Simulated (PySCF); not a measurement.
Run report: C5H8O2Si, NMR shielding calculation

- system: C5H8O2Si, SMILES C#C[SiH2]OC(=O)CC
- method: GIAO PW91/pcseg-1 NMR shielding, non-relativistic, gas phase (PySCF 2.14.0)

The geometry comes from this level: GFN2-xTB. It belongs to a series of runs on one base structure; here: PW91/pcseg-1; guess vsap. Figures and captions count atoms from 1; the log counts them from 0 in places.

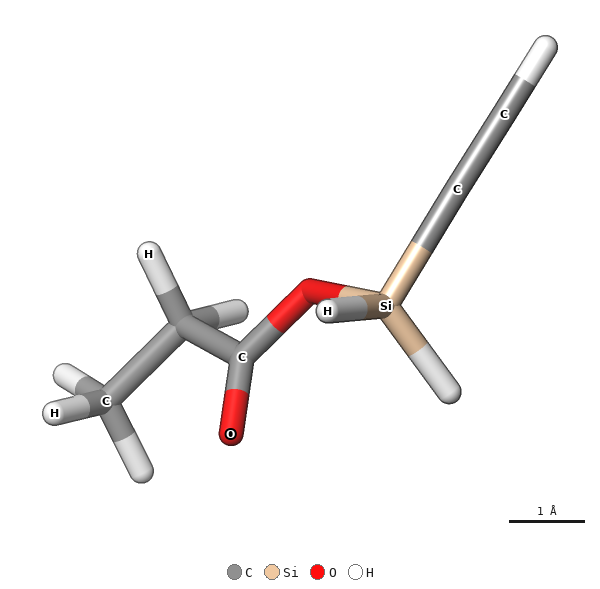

Fig. 1: The structure as given in the input (stick view, seen at a tilt).

The input:
```
{"job": {"kind": "nmr", "xc": "PW91", "basis": "pcseg-1", "pop": true, "scf": {"guess": "vsap"}}, "charge": 0, "multiplicity": 1}
C      3.767908     1.657831    -1.491340
C      3.121418     0.908234    -0.809651
Si     2.174608    -0.262793     0.261441
O      0.616960     0.145600    -0.173350
C     -0.457837    -0.438773     0.340161
O     -0.384542    -1.311185     1.162867
C     -1.737444     0.121601    -0.230418
C     -2.970829    -0.547457     0.358251
H      4.323863     2.318608    -2.093118
H      2.428325    -1.652395    -0.106954
H      2.371684     0.029214     1.678152
H     -1.741956     1.196870    -0.035194
H     -1.698987    -0.008092    -1.314947
H     -2.952450    -1.615007     0.155538
H     -2.994412    -0.410944     1.436257
H     -3.873909    -0.122367    -0.071960
```

The first line tells a small driver script what to run in PySCF; the rest is the geometry in Å.

Run on 1 CPU thread, shared host.

Run as:
```bash
OMP_NUM_THREADS=1 python <driver script> task.json out
```

Log:
```
final grid: 133360 points
cycle   1  E = -609.7325654688  dE =  2.364e+01  |g| = 7.567e+00  |ddm| = 3.387e+01
cycle   2  E = -550.7653304556  dE =  5.897e+01  |g| = 1.132e+01  |ddm| = 3.648e+01
cycle   3  E = -631.6095832669  dE = -8.084e+01  |g| = 3.621e+00  |ddm| = 1.436e+01
cycle   4  E = -630.6113455428  dE =  9.982e-01  |g| = 4.098e+00  |ddm| = 6.735e+00
cycle   5  E = -634.5691087976  dE = -3.958e+00  |g| = 1.440e+00  |ddm| = 4.764e+00
cycle   6  E = -634.7897825171  dE = -2.207e-01  |g| = 1.154e+00  |ddm| = 2.221e+00
cycle   7  E = -635.0374712307  dE = -2.477e-01  |g| = 2.923e-01  |ddm| = 9.923e-01
cycle   8  E = -635.0553475688  dE = -1.788e-02  |g| = 9.999e-02  |ddm| = 4.123e-01
cycle   9  E = -635.0575941438  dE = -2.247e-03  |g| = 4.842e-02  |ddm| = 1.342e-01
cycle  10  E = -635.0580402949  dE = -4.462e-04  |g| = 2.756e-02  |ddm| = 6.372e-02
cycle  11  E = -635.0582293593  dE = -1.891e-04  |g| = 4.559e-03  |ddm| = 2.283e-02
cycle  12  E = -635.0582317828  dE = -2.424e-06  |g| = 3.296e-03  |ddm| = 6.759e-03
cycle  13  E = -635.0582344642  dE = -2.681e-06  |g| = 5.079e-04  |ddm| = 2.932e-03
cycle  14  E = -635.0582345305  dE = -6.632e-08  |g| = 1.223e-04  |ddm| = 6.814e-04
cycle  15  E = -635.0582345307  dE = -1.810e-10  |g| = 1.253e-04  |ddm| = 2.271e-04
cycle  16  E = -635.0582345342  dE = -3.475e-09  |g| = 4.857e-06  |ddm| = 1.180e-04
cycle  17  E = -635.0582345342  dE = -8.413e-12  |g| = 3.250e-06  |ddm| = 8.920e-06
converged SCF energy = -635.0582345342

GIAO shielding tensors (ppm)
atom      isotropic    diamagn.    paramagn.     s11        s22        s33       span
  0 C       96.733     262.943    -166.210     18.902     22.378    248.919    230.017
  1 C      111.344     247.394    -136.050     18.519     30.330    285.184    266.665
  2 Si     372.665     883.382    -510.717    347.121    360.332    410.541     63.420
  3 O      139.723     400.052    -260.329     14.017    176.820    228.332    214.315
  4 C       19.745     253.458    -233.713    -71.881     52.951     78.165    150.046
  5 O      -86.210     401.549    -487.760   -336.438   -200.688    278.495    614.934
  6 C      157.458     250.389     -92.931    137.554    150.042    184.778     47.224
  7 C      179.176     243.934     -64.758    170.902    177.823    188.803     17.901
  8 H       29.769      33.669      -3.900     24.863     25.058     39.385     14.521
  9 H       26.383      29.568      -3.185     22.770     25.250     31.128      8.357
 10 H       26.382      29.664      -3.282     22.769     25.249     31.129      8.360
 11 H       29.242      31.582      -2.340     24.669     30.015     33.041      8.372
 12 H       29.240      31.463      -2.223     24.669     30.012     33.039      8.370
 13 H       30.508      28.535       1.973     26.610     28.795     36.120      9.510
 14 H       30.505      28.610       1.895     26.606     28.794     36.116      9.510
 15 H       30.888      26.347       4.541     26.525     28.557     37.581     11.056
```

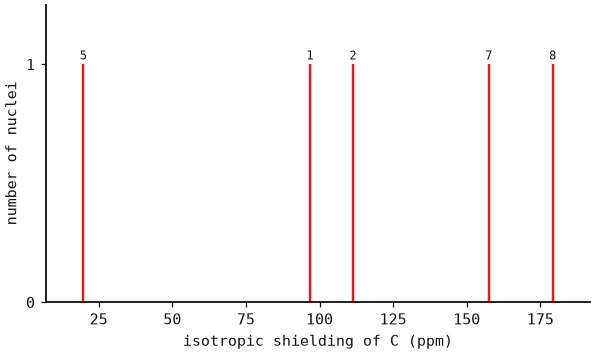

Fig. 2: Isotropic shieldings of the carbon nuclei in this fixed geometry, labelled by atom number; shielding grows to the right, so chemical shift grows to the left. The least shielded is C5 (19.7 ppm), the most shielded C8 (179.2 ppm).

Summary:

```csv
quantity,value
outcome,converged
total energy,−635.058235 hartree
HOMO,−6.56 eV
LUMO,−1.45 eV
dipole moment,1.96 D
"isotropic shielding, C",19.7 to 179.2 ppm
"isotropic shielding, Si",372.7 ppm
"isotropic shielding, O",−86.2 to 139.7 ppm
"isotropic shielding, H",26.4 to 30.9 ppm
wall time,21 s
peak memory,0.78 GiB
```

Notes:

Settings chosen away from the usual ones: PW91/pcseg-1; guess vsap.

Hardware: one thread of AMD EPYC 9B45. The machine was shared with other jobs.
